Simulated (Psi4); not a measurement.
# CrF3 (SMILES [F][Cr]([F])[F]) at UB3LYP/def2-SVP

What is the vertical ionisation energy of CrF3 at UB3LYP/def2-SVP? 

Program for the calculation: Psi4 1.11.

### 1 Starting point

CrF3 has 4 atoms, charge 0, and is taken as a quartet. SMILES: `[F][Cr]([F])[F]`. Geometry: a GFN2-xTB relaxation, a rough one for these elements and not checked as a minimum.

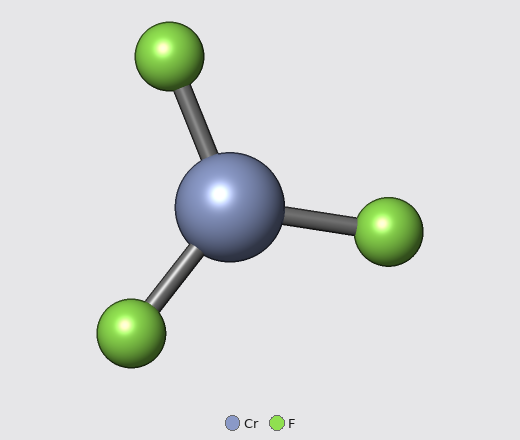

The structure, seen from a chosen angle (chromium light blue, fluorine green).

### 2 Energy and forces at UB3LYP/def2-SVP

Input file job.py:

```python
import psi4

psi4.set_memory('1600 MB')
psi4.set_num_threads(1)
psi4.set_output_file('run.log', False)

mol = psi4.geometry("""
0 4
Cr    -0.00018897    -0.00013228     0.00211649
F      3.23097814    -0.04884942     0.02256333
F     -1.57274346     2.82272171    -0.03136945
F     -1.65804570    -2.77374001     0.00668963
units au
symmetry c1
no_reorient
no_com
""")

psi4.set_options({
    'basis': 'def2-SVP',
    'reference': 'uks',
    'puream': True,
    'e_convergence': 1e-09,
    'd_convergence': 1e-08,
    'scf_type': 'pk',
    'dft_radial_points': 99,
    'dft_spherical_points': 590,
    'maxiter': 200,
})

E, wfn = psi4.gradient("b3lyp", return_wfn=True)
psi4.oeprop(wfn, "MAYER_INDICES", "MULLIKEN_CHARGES", "LOWDIN_CHARGES")
print('gradient / Eh bohr^-1')
print(E.np.round(6))
print(f'energy = {wfn.energy():.10f} Eh')
```

On the command line:

```
$ python job.py
```

run.log:

```text
INFO     [psi4.driver.task_planner:259] PLANNING Atomic:  keywords={'DFT_RADIAL_POINTS': 99, 'DFT_SPHERICAL_POINTS': 590, 'D_CONVERGENCE': 1e-08, 'E_CONVERGENCE': 1e-09, 'MAXITER': 200, 'PUREAM': 1, 'REFERENCE': 'UKS', 'SCF_TYPE': 'PK', 'function_kwargs': {}}
INFO     [psi4.driver.driver:644] Compute gradient(): method=b3lyp, basis=def2-svp, molecule=default, nre=243.94351936551445
INFO     [psi4.driver.driver:647] Return gradient(): -1343.7580024160925
INFO     [psi4.driver.driver:648] [[-0.00006785 -0.00005313  0.00001897]
 [-0.00228326 -0.00000709 -0.00002513]
 [ 0.00110855 -0.00195306  0.00001041]
 [ 0.00127228  0.00208007 -0.00001224]]

                            Additional Code Authors

             Previous Authors, Complete List of Code Contributors,

    -----------------------------------------------------------------------

    Memory:     1.5 GiB
    Threads:    1
                ecpint, einsums, f̶o̶r̶t̶e̶, gauxc, gcp, g̶d̶m̶a̶, geometric, g̶p̶u̶_̶d̶f̶c̶c̶,
                i̶n̶t̶e̶g̶r̶a̶t̶o̶r̶x̶x̶, i̶p̶i̶, libefp, m̶d̶i̶, m̶p̶2̶d̶, m̶r̶c̶c̶, ooo,
                o̶p̶e̶n̶f̶e̶r̶m̶i̶o̶n̶p̶s̶i̶4̶, pcmsolver, p̶s̶i̶4̶f̶o̶c̶k̶c̶i̶, p̶s̶i̶x̶a̶s̶,
                p̶y̶e̶i̶n̶s̶u̶m̶s̶, r̶e̶s̶p̶, s̶i̶m̶i̶n̶t̶, s̶n̶s̶m̶p̶2̶,
                v̶2̶r̶d̶m̶_̶c̶a̶s̶s̶c̶f̶

gradient() will perform analytic gradient computation.

[... 157 lines left out ...]
                        Total Energy        Delta E     RMS |[F,P]|
[... 4 lines left out ...]
   @UKS iter   3: -1343.57677725516828   -3.44088e+00   9.41782e-03 ADIIS/DIIS
[... 3 lines left out ...]
   @UKS iter   7: -1343.75800039890055   -2.75621e-05   1.92529e-05 DIIS
[... 3 lines left out ...]
   @UKS iter  11: -1343.75800241497814   -7.94125e-09   3.35782e-07 DIIS
[... 3 lines left out ...]
   @UKS iter  15: -1343.75800241605975   -2.05773e-10   2.25366e-08 DIIS
[... 11 lines left out ...]
   @S^2 Expected:                3.750000000E+00
[... 41 lines left out ...]
    Final Occupation by Irrep:
[... 12 lines left out ...]
    Two-Electron Energy =                 816.0567933537638510
[... 3 lines left out ...]
    Total Energy =                      -1343.7580024160924950
[... 121 lines left out ...]
    Weights Tolerance      =       1.00E-15
[... 29 lines left out ...]
  Total alpha = 27.00000, Total beta = 24.00000, Total charge =  0.00000

  Mayer Bond Indices:

  Total Bond Index:
  Irrep: 1 Size: 4 x 4

                 1                   2                   3                   4

    1     0.00000000000000     0.98719569140874     0.98720163342306     0.98720738236927
    2     0.98719569140874     0.00000000000000     0.03665368717008     0.03666106621210
    3     0.98720163342306     0.03665368717008     0.00000000000000     0.03666552844499
    4     0.98720738236927     0.03666106621210     0.03666552844499     0.00000000000000

  Alpha Contribution:
  Irrep: 1 Size: 4 x 4

                 1                   2                   3                   4

    1     0.00000000000000     0.47013962712406     0.47013879540843     0.47013562453665
    2     0.47013962712406     0.00000000000000     0.02511180711383     0.02511560789898
    3     0.47013879540843     0.02511180711383     0.00000000000000     0.02511800875994
    4     0.47013562453665     0.02511560789898     0.02511800875994     0.00000000000000

  Beta Contribution:
  Irrep: 1 Size: 4 x 4

                 1                   2                   3                   4

    1     0.00000000000000     0.51705606428468     0.51706283801463     0.51707175783262
    2     0.51705606428468     0.00000000000000     0.01154188005626     0.01154545831312
    3     0.51706283801463     0.01154188005626     0.00000000000000     0.01154751968504
    4     0.51707175783262     0.01154545831312     0.01154751968504     0.00000000000000

  Atomic Valences:

 #  #
 Irrep: 1
      1:    2.961604707201064
      2:    1.060510444790919
      3:    1.060520849038127
      4:    1.060533977026353
```

On the terminal:

```text
Memory set to   1.490 GiB by Python driver.
  Threads set to 1 by Python driver.
gradient / Eh bohr^-1
[[-6.800e-05 -5.300e-05  1.900e-05]
 [-2.283e-03 -7.000e-06 -2.500e-05]
 [ 1.109e-03 -1.953e-03  1.000e-05]
 [ 1.272e-03  2.080e-03 -1.200e-05]]
energy = -1343.7580024161 Eh
```

Wall time 17 s (1 thread of Intel Xeon Platinum 8488C (Sapphire Rapids), shared host); peak memory 0.62 GiB.

### 3 The triplet cation: the energy at UB3LYP/def2-SVP

Input file job.json:

```json
{
 "schema_name": "qcschema_input",
 "schema_version": 1,
 "molecule": {
  "schema_name": "qcschema_molecule",
  "schema_version": 2,
  "symbols": ["Cr", "F", "F", "F"],
  "geometry": [-0.00018897, -0.00013228, 0.00211649, 3.23097814, -0.04884942, 0.02256333, -1.57274346, 2.82272171, -0.03136945, -1.6580457, -2.77374001, 0.00668963],
  "molecular_charge": 1,
  "molecular_multiplicity": 3,
  "fix_symmetry": "c1",
  "fix_com": true,
  "fix_orientation": true
 },
 "driver": "energy",
 "model": {
  "method": "b3lyp",
  "basis": "def2-SVP"
 },
 "keywords": {
  "reference": "uks",
  "puream": true,
  "e_convergence": 1e-09,
  "d_convergence": 1e-08,
  "scf_type": "pk",
  "dft_radial_points": 99,
  "dft_spherical_points": 590,
  "maxiter": 200,
  "scf_properties": ["QUADRUPOLE", "DIPOLE", "MAYER_INDICES"]
 }
}
```

On the command line:

```
$ psi4 --qcschema job.json -n 1 --memory 1600MB
```

stdout (excerpt; [...] marks lines left out):

```text
[...]
                   'protocols': {'error_correction': {'default_policy': True, 'policies': None},
[... 167 lines left out ...]
   @UKS iter   1: -1343.07207658251514   -3.26765e-01   1.10205e-02 ADIIS/DIIS
[...]
   @UKS iter  43: -1343.32684131364795   -8.73115e-11   9.28946e-08 DIIS
[...]
   @S^2 Observed:                2.043377720E+00
[...]
```

The result, in JSON:

```text
{
 "driver": "energy",
 "model": {
  "method": "b3lyp",
  "basis": "def2-SVP"
 },
 "success": true,
 "return_result": -1343.3268413136857,
 "properties": {
  "calcinfo_nbasis": 73,
  "calcinfo_nmo": 73,
  "calcinfo_nalpha": 26,
  "calcinfo_nbeta": 24,
  "calcinfo_natom": 4,
  "nuclear_repulsion_energy": 243.94351936551445,
  "return_energy": -1343.3268413136857,
  "scf_one_electron_energy": -2321.438361301636,
  "scf_two_electron_energy": 798.2154193455399,
  "scf_xc_energy": -64.04741872310392,
  "scf_dipole_moment": [-0.047108181188856596, -0.0779193148044291, 0.004292517960240046],
  "scf_total_energy": -1343.3268413136857,
  "scf_iterations": 46
 }
}
```

Run time: 30 s. Hardware: 1 thread of Intel Xeon Platinum 8488C (Sapphire Rapids), shared host; peak memory 0.63 GiB.

### 4 Results

At UB3LYP/def2-SVP:

| quantity | value |
| --- | --- |
| quartet CrF3: total energy | -1343.75800 Eh |
| quartet CrF3: dipole moment | 0.01 D |
| quartet CrF3: HOMO energy (highest over α and β) | -8.50 eV |
| quartet CrF3: LUMO energy (lowest over α and β) | -3.85 eV |
| quartet CrF3: ⟨S²⟩ | 3.773 |
| quartet CrF3: largest force on an atom | 0.125 eV/Å |
| triplet cation: total energy | -1343.32684 Eh |
| triplet cation: HOMO energy (highest over α and β) | -17.93 eV |
| triplet cation: LUMO energy (lowest over α and β) | -14.80 eV |
| triplet cation: ⟨S²⟩ | 2.043 |
| vertical ionisation energy (to the triplet cation) | 11.732 eV |

**Reading.** Removing an electron at fixed nuclei costs 11.73 eV (271 kcal/mol). −ε(HOMO) before ionisation, 8.50 eV, is 3.23 eV below this ionisation energy.
